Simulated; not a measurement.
## Run report: C₂H₇Cl₂NSi, molecular dynamics (part 1 of 2)

- system: C₂H₇Cl₂NSi
- method: RKS r2SCAN-D4/STO-3G

One setting was made poor on purpose. It belongs to a series of runs on one base structure; here: dynamics from the start. Figures and captions count atoms from 1; the log counts them from 0 in places.

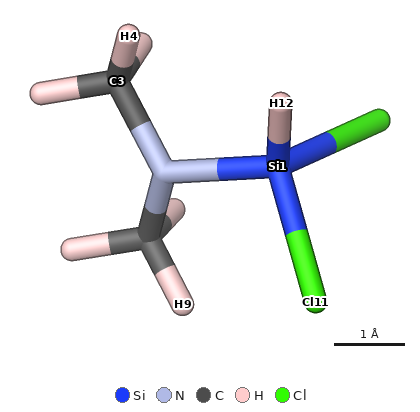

Figure 1. The input geometry (stick view, seen at a tilt; atoms are numbered from 1 in the order of the input). Bond lengths as drawn: Cl–Si 2.10 to 2.12 Å, C–H 1.10 to 1.11 Å, C–N 1.50 Å, H–Si 1.45 Å and N–Si 1.74 Å.

## The input
```yaml
crystal:
  periodic: [false, false, false]
  atoms:
    - { symbol: Si, position_ang: [-0.019062, -0.146453, 0.06316] }
    - { symbol: "N", position_ang: [-0.032388, 0.386189, 1.716762] }
    - { symbol: C, position_ang: [-1.263008, 0.047294, 2.501133] }
    - { symbol: H, position_ang: [-2.158957, 0.265373, 1.896179] }
    - { symbol: H, position_ang: [-1.29784, -1.015693, 2.81821] }
    - { symbol: H, position_ang: [-1.289988, 0.675577, 3.408979] }
    - { symbol: C, position_ang: [1.207042, 0.149487, 2.522905] }
    - { symbol: H, position_ang: [1.318663, -0.907444, 2.841229] }
    - { symbol: H, position_ang: [2.086422, 0.436561, 1.922554] }
    - { symbol: H, position_ang: [1.171529, 0.781047, 3.427605] }
    - { symbol: Cl, position_ang: [1.599434, 0.805043, -0.878172] }
    - { symbol: H, position_ang: [-1.266914, 0.212045, -0.580816] }
    - { symbol: Cl, position_ang: [0.262768, -2.235725, -0.192928] }
basis:
  gaussian: { orbitals: STO-3G }
hamiltonian:
  xc: r2scan
  dispersion: d4
md:
  timestep: 2.0
  n_steps: 40
  ensemble: nve
  temperature: 1500.0
  initial_velocities: maxwell_boltzmann
  seed: 233344
```

Machine: 1 thread of AMD EPYC (Zen 5), 32 GiB of memory available, shared host.

Run as:
```bash
dft run input.yaml --threads 1 --pin off --max-ram 2048MiB --backend cpu --events-out ev --progress --plain --runs-dir out
```

## The program's output
```
Engine: dft, x86_64-unknown-linux-gnu
Functional definition: r2SCAN
  parameter k0 = 0.174
  parameter k1 = 0.065
  parameter a1 = 4.9479
  exchange = r2scan_x(k0 = k0, k1 = k1, a1 = a1)
  correlation = r2scan_c
673 factors; integrals over basis functions are off by at most 1.1e-5 eV
mean field evaluation 1: about -36189.0026 eV, gradient 3.0e1 eV
mean field evaluation 2: about -36188.0165 eV, gradient 3.6e1 eV
mean field evaluation 4: about -36192.5332 eV, gradient 1.8e0 eV
mean field evaluation 8: about -36192.4544 eV, gradient 3.9e-2 eV
mean field -36192.45437197 eV, -1330.0481660432 hartree, gradient 6.3e-5 eV, S^2 0.000000; 0 other end points of the search recorded, 0 dependent functions left out
the calculation of the forces begins
reference -36192.45437830 eV, -1330.0481662759 hartree; 37, 37 occupied and 12, 12 virtual orbitals, 673 factors
md step     0: t =     0.00 fs  T =  1500.0 K  F+E_penalty+E_count = -36192.55135674 eV  E_kin = 2.132790 eV  conserved = -36190.41856675 eV  (22 SCF iters)
these checks for a lower state are left out or cut short: starts, cluster_reference, orbital_swaps, neighbouring_geometries, increment
673 factors; integrals over basis functions are off by at most 1.6e-5 eV
mean field evaluation 16: about -36190.5530 eV, gradient 9.0e-2 eV
mean field -36190.46036551 eV, -1329.9748876576 hartree, gradient 2.2e-5 eV, S^2 0.000000; 0 other end points of the search recorded, 0 dependent functions left out
[... from here on the field's lines of each further geometry are left out, up to the last ...]
md step     1: t =     2.00 fs  T =   795.1 K  F+E_penalty+E_count = -36190.55789699 eV  E_kin = 1.130530 eV  conserved = -36189.42736660 eV  (23 SCF iters, 5 dispersion substeps)
md step     2: t =     4.00 fs  T =  1111.1 K  F+E_penalty+E_count = -36190.94353135 eV  E_kin = 1.579851 eV  conserved = -36189.36368033 eV  (24 SCF iters, 5 dispersion substeps)
md step     3: t =     6.00 fs  T =   580.3 K  F+E_penalty+E_count = -36190.20950974 eV  E_kin = 0.825053 eV  conserved = -36189.38445649 eV  (25 SCF iters, 5 dispersion substeps)
md step     4: t =     8.00 fs  T =   624.7 K  F+E_penalty+E_count = -36189.79880026 eV  E_kin = 0.888173 eV  conserved = -36188.91062710 eV  (25 SCF iters, 5 dispersion substeps)
md step     5: t =    10.00 fs  T =  1514.7 K  F+E_penalty+E_count = -36191.63567816 eV  E_kin = 2.153621 eV  conserved = -36189.48205724 eV  (24 SCF iters, 5 dispersion substeps)
md step     6: t =    12.00 fs  T =  1191.1 K  F+E_penalty+E_count = -36188.26396035 eV  E_kin = 1.693638 eV  conserved = -36186.57032250 eV  (24 SCF iters, 5 dispersion substeps)
md step     7: t =    14.00 fs  T =  4762.8 K  F+E_penalty+E_count = -36188.88783092 eV  E_kin = 6.772101 eV  conserved = -36182.11573015 eV  (32 SCF iters, 7 dispersion substeps)
md step     8: t =    16.00 fs  T =  2710.6 K  F+E_penalty+E_count = -36186.12284656 eV  E_kin = 3.854090 eV  conserved = -36182.26875623 eV  (34 SCF iters, 15 dispersion substeps)
md step     9: t =    18.00 fs  T =  1642.4 K  F+E_penalty+E_count = -36183.92270378 eV  E_kin = 2.335260 eV  conserved = -36181.58744395 eV  (29 SCF iters, 15 dispersion substeps)
md step    10: t =    20.00 fs  T =  1838.9 K  F+E_penalty+E_count = -36183.73243616 eV  E_kin = 2.614721 eV  conserved = -36181.11771537 eV  (29 SCF iters, 15 dispersion substeps)
md step    11: t =    22.00 fs  T =   901.0 K  F+E_penalty+E_count = -36182.36609120 eV  E_kin = 1.281146 eV  conserved = -36181.08494472 eV  (30 SCF iters, 15 dispersion substeps)
md step    12: t =    24.00 fs  T =   775.7 K  F+E_penalty+E_count = -36182.17033071 eV  E_kin = 1.102959 eV  conserved = -36181.06737199 eV  (30 SCF iters, 15 dispersion substeps)
md step    13: t =    26.00 fs  T =  1552.0 K  F+E_penalty+E_count = -36183.38310798 eV  E_kin = 2.206704 eV  conserved = -36181.17640423 eV  (31 SCF iters, 15 dispersion substeps)
md step    14: t =    28.00 fs  T =  1047.6 K  F+E_penalty+E_count = -36182.99387004 eV  E_kin = 1.489522 eV  conserved = -36181.50434789 eV  (30 SCF iters, 15 dispersion substeps)
md step    15: t =    30.00 fs  T =  1165.0 K  F+E_penalty+E_count = -36183.89690649 eV  E_kin = 1.656443 eV  conserved = -36182.24046390 eV  (51 SCF iters, 15 dispersion substeps)
md step    16: t =    32.00 fs  T =   936.9 K  F+E_penalty+E_count = -36183.52347797 eV  E_kin = 1.332205 eV  conserved = -36182.19127313 eV  (60 SCF iters, 15 dispersion substeps)
md step    17: t =    34.00 fs  T =   562.7 K  F+E_penalty+E_count = -36182.79744961 eV  E_kin = 0.800050 eV  conserved = -36181.99739991 eV  (60 SCF iters, 15 dispersion substeps)
md step    18: t =    36.00 fs  T =  1035.8 K  F+E_penalty+E_count = -36183.74176083 eV  E_kin = 1.472785 eV  conserved = -36182.26897605 eV  (60 SCF iters, 15 dispersion substeps)
md step    19: t =    38.00 fs  T =   879.0 K  F+E_penalty+E_count = -36183.11152560 eV  E_kin = 1.249855 eV  conserved = -36181.86167096 eV  (58 SCF iters, 15 dispersion substeps)
md step    20: t =    40.00 fs  T =  1216.3 K  F+E_penalty+E_count = -36183.68445112 eV  E_kin = 1.729465 eV  conserved = -36181.95498642 eV  (57 SCF iters, 15 dispersion substeps)
md step    21: t =    42.00 fs  T =  1013.4 K  F+E_penalty+E_count = -36183.24139158 eV  E_kin = 1.440977 eV  conserved = -36181.80041464 eV  (58 SCF iters, 15 dispersion substeps)
md step    22: t =    44.00 fs  T =   948.8 K  F+E_penalty+E_count = -36183.13206306 eV  E_kin = 1.349130 eV  conserved = -36181.78293305 eV  (58 SCF iters, 15 dispersion substeps)
md step    23: t =    46.00 fs  T =  1394.9 K  F+E_penalty+E_count = -36183.98293441 eV  E_kin = 1.983290 eV  conserved = -36181.99964424 eV  (60 SCF iters, 15 dispersion substeps)
md step    24: t =    48.00 fs  T =  1180.2 K  F+E_penalty+E_count = -36183.50547696 eV  E_kin = 1.678121 eV  conserved = -36181.82735564 eV  (59 SCF iters, 15 dispersion substeps)
md step    25: t =    50.00 fs  T =  1387.9 K  F+E_penalty+E_count = -36183.91199391 eV  E_kin = 1.973455 eV  conserved = -36181.93853845 eV  (59 SCF iters, 15 dispersion substeps)
md step    26: t =    52.00 fs  T =   991.8 K  F+E_penalty+E_count = -36182.98161753 eV  E_kin = 1.410139 eV  conserved = -36181.57147861 eV  (58 SCF iters, 15 dispersion substeps)
md step    27: t =    54.00 fs  T =   864.0 K  F+E_penalty+E_count = -36182.85012339 eV  E_kin = 1.228457 eV  conserved = -36181.62166592 eV  (58 SCF iters, 15 dispersion substeps)
md step    28: t =    56.00 fs  T =  1273.3 K  F+E_penalty+E_count = -36183.58073667 eV  E_kin = 1.810442 eV  conserved = -36181.77029436 eV  (58 SCF iters, 15 dispersion substeps)
md step    29: t =    58.00 fs  T =   742.1 K  F+E_penalty+E_count = -36182.58463986 eV  E_kin = 1.055107 eV  conserved = -36181.52953253 eV  (62 SCF iters, 15 dispersion substeps)
md step    30: t =    60.00 fs  T =   916.8 K  F+E_penalty+E_count = -36183.35776499 eV  E_kin = 1.303506 eV  conserved = -36182.05425918 eV  (60 SCF iters, 15 dispersion substeps)
md step    31: t =    62.00 fs  T =   531.3 K  F+E_penalty+E_count = -36182.61342474 eV  E_kin = 0.755438 eV  conserved = -36181.85798700 eV  (60 SCF iters, 15 dispersion substeps)
md step    32: t =    64.00 fs  T =   487.0 K  F+E_penalty+E_count = -36182.51435594 eV  E_kin = 0.692470 eV  conserved = -36181.82188607 eV  (60 SCF iters, 15 dispersion substeps)
md step    33: t =    66.00 fs  T =   976.6 K  F+E_penalty+E_count = -36183.46924400 eV  E_kin = 1.388631 eV  conserved = -36182.08061259 eV  (42 SCF iters, 15 dispersion substeps)
md step    34: t =    68.00 fs  T =   575.4 K  F+E_penalty+E_count = -36182.23578737 eV  E_kin = 0.818196 eV  conserved = -36181.41759139 eV  (61 SCF iters, 15 dispersion substeps)
md step    35: t =    70.00 fs  T =  1162.6 K  F+E_penalty+E_count = -36183.49495404 eV  E_kin = 1.653003 eV  conserved = -36181.84195081 eV  (60 SCF iters, 15 dispersion substeps)
md step    36: t =    72.00 fs  T =   739.1 K  F+E_penalty+E_count = -36182.71309838 eV  E_kin = 1.050854 eV  conserved = -36181.66224488 eV  (60 SCF iters, 15 dispersion substeps)
md step    37: t =    74.00 fs  T =   783.2 K  F+E_penalty+E_count = -36182.72225505 eV  E_kin = 1.113670 eV  conserved = -36181.60858535 eV  (60 SCF iters, 15 dispersion substeps)
md step    38: t =    76.00 fs  T =  1456.2 K  F+E_penalty+E_count = -36184.04305600 eV  E_kin = 2.070512 eV  conserved = -36181.97254430 eV  (58 SCF iters, 15 dispersion substeps)
md step    39: t =    78.00 fs  T =   957.0 K  F+E_penalty+E_count = -36182.40989154 eV  E_kin = 1.360770 eV  conserved = -36181.04912184 eV  (58 SCF iters, 15 dispersion substeps)
the calculation of the forces begins
reference -36183.61675083 eV, -1329.7233894568 hartree; 37, 37 occupied and 12, 12 virtual orbitals, 677 factors
677 factors; integrals over basis functions are off by at most 3.4e-5 eV
mean field evaluation 512: about -36168.9847 eV, gradient 2.6e1 eV
mean field -36183.61674266 eV, -1329.7233891563 hartree, gradient 2.4e-5 eV, S^2 0.000000; 3 other end points of the search recorded, 0 dependent functions left out
the calculation of the forces begins
reference -36183.61675083 eV, -1329.7233894568 hartree; 37, 37 occupied and 12, 12 virtual orbitals, 677 factors
md step    40: t =    80.00 fs  T =  1495.1 K  F+E_penalty+E_count = -36183.71063973 eV  E_kin = 2.125767 eV  conserved = -36181.58487225 eV  (40 SCF iters, 15 dispersion substeps)
```

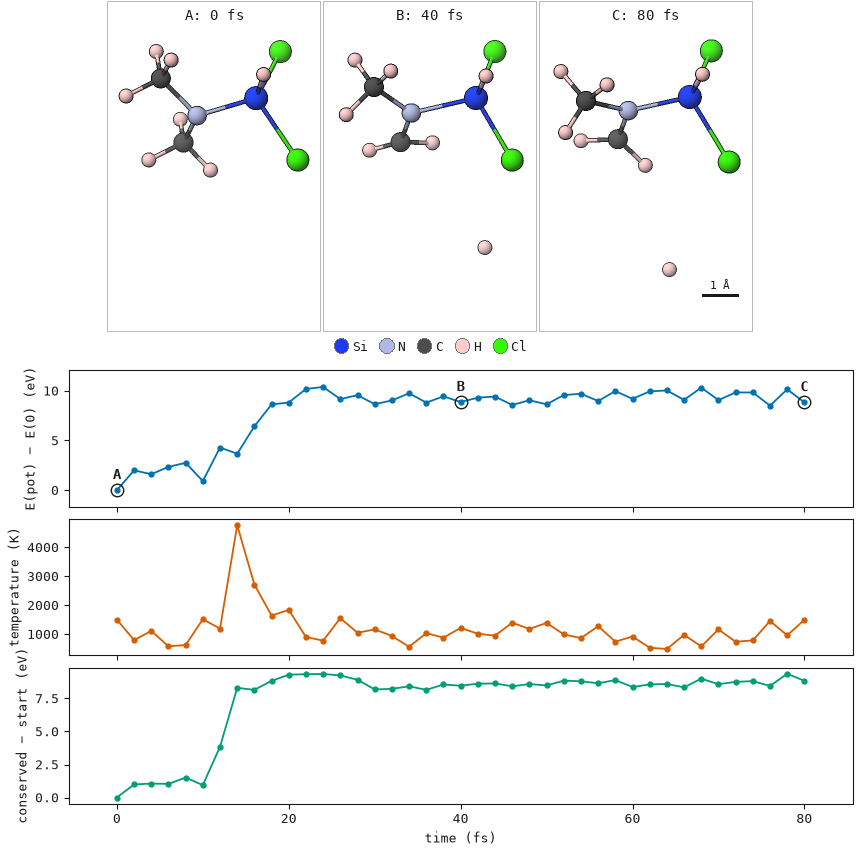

Figure 2. Frames of the molecular dynamics (ball-and-stick, seen at a tilt) above the curves, on which the letters mark them. The trajectory kept here has 41 frames over 80 fs. The temperature starts at 1500 K, ranges from 487 to 4763 K and averages 1004 K over the second half. The potential energy ends 8.841 eV above its first value. The conserved quantity stays within 9.4 eV. After an unweighted best fit of the last frame on the first, the root-mean-square displacement is 1.04 Å, and H9 has moved furthest (2.77 Å).

```
Total energy: -36183.71064790 eV, -1329.7268401104 hartree
Atom 0 at    -0.048839    -0.270923     0.021117 Å, force     1.359680     0.106839     0.911500 eV/Å
Atom 1 at    -0.053964     0.003502     1.803019 Å, force    -2.757139     1.323437     0.260361 eV/Å
Atom 2 at    -1.332240     0.674782     2.580093 Å, force     0.319952    -3.342780    -0.882118 eV/Å
Atom 3 at    -2.024099     0.799533     1.730081 Å, force    -0.424151     0.482210     0.398528 eV/Å
Atom 4 at    -1.781151    -0.136725     3.295314 Å, force     1.051780     1.612103    -1.243929 eV/Å
Atom 5 at    -1.126825     1.615956     3.120915 Å, force     0.420395    -0.083714    -0.217526 eV/Å
Atom 6 at     1.122468    -0.057742     2.475670 Å, force     5.564616    -0.726497     2.771080 eV/Å
Atom 7 at     2.205534     0.032573     1.978699 Å, force    -2.993866    -0.151800     0.545841 eV/Å
Atom 8 at     4.978951     1.510017     1.905381 Å, force    -0.126595    -0.048655     0.024261 eV/Å
Atom 9 at     1.256490    -0.279263     3.637770 Å, force    -1.238986     0.735124    -2.809148 eV/Å
Atom 10 at     1.512006     0.915652    -0.831833 Å, force    -0.339667    -0.441657     0.231110 eV/Å
Atom 11 at    -1.210164     0.011262    -0.743315 Å, force    -0.973769     0.347744     0.014869 eV/Å
Atom 12 at     0.328198    -2.327221    -0.227783 Å, force     0.137750     0.187646    -0.004829 eV/Å
Dipole moment:    -1.443596     0.050238     0.296938 e Å
```

## Trajectory as extended XYZ (Å, eV, eV/Å), 16 of the 41 frames kept, from step=0 to step=40
```
13
Properties=species:S:1:pos:R:3:forces:R:3 step=0 time_fs=0.0 energy=-36192.55136 temperature=1500.0
Si   -0.0191   -0.1465    0.0632   -0.0031   0.0039  -0.0018
N    -0.0324    0.3862    1.7168   -0.0005  -0.0001   0.0029
C    -1.2630    0.0473    2.5011    0.0002  -0.0024   0.0077
H    -2.1590    0.2654    1.8962    0.0002   0.0017  -0.0048
H    -1.2978   -1.0157    2.8182    0.0007  -0.0013  -0.0019
H    -1.2900    0.6756    3.4090    0.0023   0.0015  -0.0008
C     1.2070    0.1495    2.5229   -0.0019  -0.0024   0.0027
H     1.3187   -0.9074    2.8412    0.0012   0.0000  -0.0006
H     2.0864    0.4366    1.9226   -0.0014   0.0027  -0.0029
H     1.1715    0.7810    3.4276   -0.0016   0.0011  -0.0002
Cl    1.5994    0.8050   -0.8782    0.0024  -0.0012  -0.0008
H    -1.2669    0.2120   -0.5808    0.0020  -0.0007   0.0017
Cl    0.2628   -2.2357   -0.1929   -0.0003  -0.0028  -0.0010
13
Properties=species:S:1:pos:R:3:forces:R:3 step=3 time_fs=6.0 energy=-36190.20951 temperature=580.3
Si   -0.0526   -0.1480    0.0838    0.7834  -0.2589  -1.6885
N    -0.0178    0.3259    1.6962    0.1803   1.2851  -0.0570
C    -1.2038    0.0727    2.4378   -3.7025  -1.4100   0.8474
H    -2.1237    0.3455    1.8232    0.9174  -0.7044   0.8676
H    -1.3267   -0.9383    2.9839    0.2387   0.6702  -1.6351
H    -1.1677    0.7152    3.2743   -0.3573   1.8286   1.7172
C     1.1571    0.1452    2.5441    5.8755   1.4199  -4.8833
H     1.2149   -0.9727    2.5913    1.0552   0.5321   1.5979
H     2.1791    0.5478    1.5999   -3.6222  -1.7977   4.1319
H     1.3314    0.8402    3.4485   -0.9857  -1.4729  -1.0963
Cl    1.6058    0.8186   -0.8645   -0.6303  -0.2756   0.1841
H    -1.3484    0.1678   -0.5064    0.2683   0.0469   0.0398
Cl    0.2685   -2.2387   -0.1857   -0.0208   0.1367  -0.0258
```
